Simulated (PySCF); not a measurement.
C$_{3}$H$_{7}$FO$_{3}$Si$_{2}$ (SMILES O=C(O)[C@]1(F)C[SiH2]O[SiH2]1)

Input file:

```
{"job": {"kind": "nmr", "xc": "PBE0", "basis": "pcSseg-1"}, "charge": 0, "multiplicity": 1}
O      0.522005    -1.019994    -1.635634
C      1.224946    -0.379844    -0.886909
O      2.445245     0.038067    -1.227177
C      0.751145     0.095606     0.436060
F      1.822525     0.363544     1.279713
C     -0.204543    -0.921120     1.050488
Si    -1.873170    -0.678040     0.161191
O     -1.699423     0.938478    -0.189258
Si    -0.288399     1.699534     0.028675
H      2.668611    -0.273488    -2.118449
H     -0.300827    -0.693543     2.113411
H      0.205487    -1.927265     0.968345
H     -2.080743    -1.383868    -1.086500
H     -2.993040    -0.712356     1.097906
H     -0.306446     2.534813     1.219266
H      0.099029     2.328422    -1.222540
```

Launched as:

```sh
OMP_NUM_THREADS=1 python probes_run.py task.json out
```

Geometry: GFN2-xTB.

The calculation used PBE0/pcSseg-1, SCF density, gas phase, non-relativistic in PySCF 2.14.0.

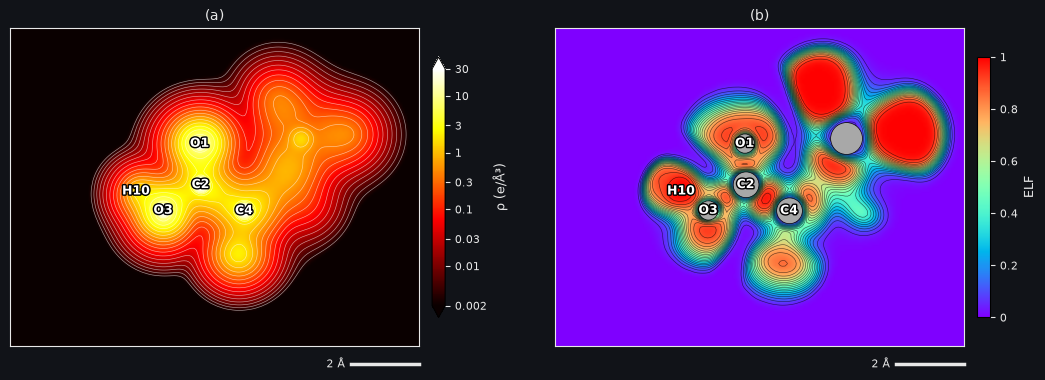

Figure 1. (a) total electron density; (b) electron localisation function on the plane of atoms O3, C2 and C4. Grey discs cover the atomic cores in the ELF map.

**Interpret the plot.**

The plane passes through O, C and H nuclei. C–O (1.21 Å): ρ at the midpoint is about 3.3 e/Å³; the ELF peaks at about 0.85 between the atoms: a short, multiple covalent bond. C–C (1.48 Å): ρ at the midpoint is about 1.9 e/Å³; the ELF peaks at about 0.95 between the atoms, as expected for a covalent bond. O–H (0.97 Å): the density is about 3.7 e/Å³ at the midpoint; the ELF climbs to about 1 towards the hydrogen, as it does in any bond to H; a covalent bond by its length. C–O (1.33 Å): the density is about 2.5 e/Å³ at the midpoint; the ELF peaks at about 0.90 between the atoms, as expected for a polar covalent bond. The ELF also peaks beside F5, O3 and O1, away from the bonds: lone-pair regions.

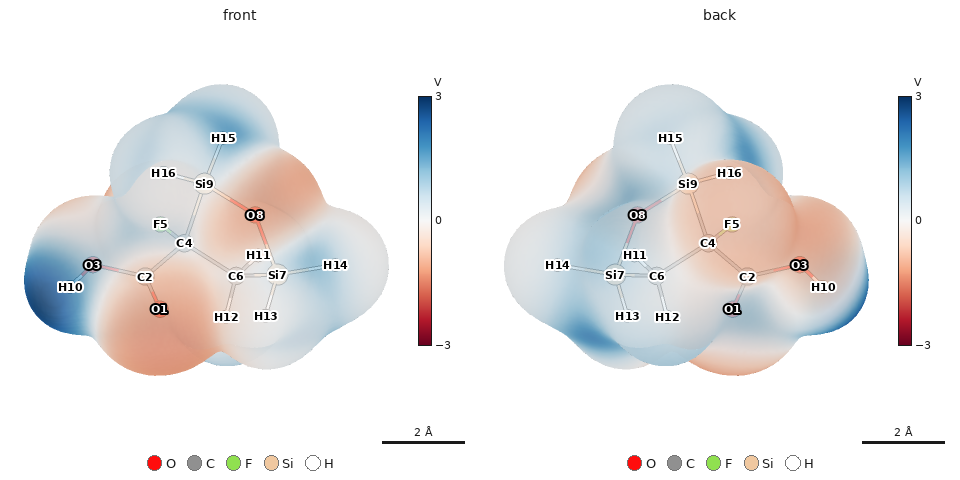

Figure 2. The electrostatic potential painted on the density surface at 0.002 e/bohr³, seen from the front and from behind; red is negative and blue positive.

**Where is the surface potential most negative and most positive?**

The most negative region (about −1.4 V) lies over O1, the most positive (about +2.8 V) over H10. O1 is a likely acceptor of a hydrogen bond.

**How polar is the molecule by this calculation?**

Its dipole moment is 0.47 D.

Cost: the PBE0/pcSseg-1 NMR shielding run behind this (16 atoms in its input) took 51 s (wall time) on one thread of Arm Neoverse V1, with a peak memory of 0.92 GiB. The host was shared, so the time is rough.
